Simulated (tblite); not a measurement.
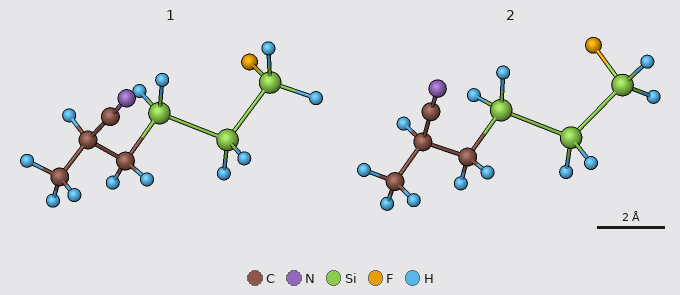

Two geometries of C₄H₁₂FNSi₃, drawn at one scale. One is the start of a relaxation, the other its converged end. The picture is a ball-and-stick view, seen at a tilt.

Computed with tblite 0.8.0, GFN2-xTB geometry optimisation, gas phase. 

Q: Which geometry has the lower energy?

A: Structure 2 is the relaxed one. The atom that moves furthest after the best rigid fit is an H atom (1.24 Å). By element the largest moves are H 1.24 Å, N 0.92 Å, F 0.84 Å, C 0.60 Å, Si 0.39 Å. Among the contacts that change: Si–Si 2.231 → 2.325 Å, F–Si 1.693 → 1.619 Å, Si–Si 2.243 → 2.304 Å, C–Si 1.862 → 1.914 Å. Among the angles between lasting bonds that change: H–Si–H 113.1° → 102.5°, Si–Si–H 106.8° → 116.9°, Si–Si–H 109.3° → 118.5°. Among other motions, groups turn about Si–Si by about 35°, C–C by about 20°. Over 165 geometry steps the energy falls by 86.3 kJ/mol.

Run time: a run of the GFN2-xTB geometry optimisation behind this (21 atoms in its input) needed 9.5 s of wall time on one thread of Intel Xeon at 2.5 GHz, with a peak memory of 0.18 GiB. The host was shared with other jobs, which can slow a run.
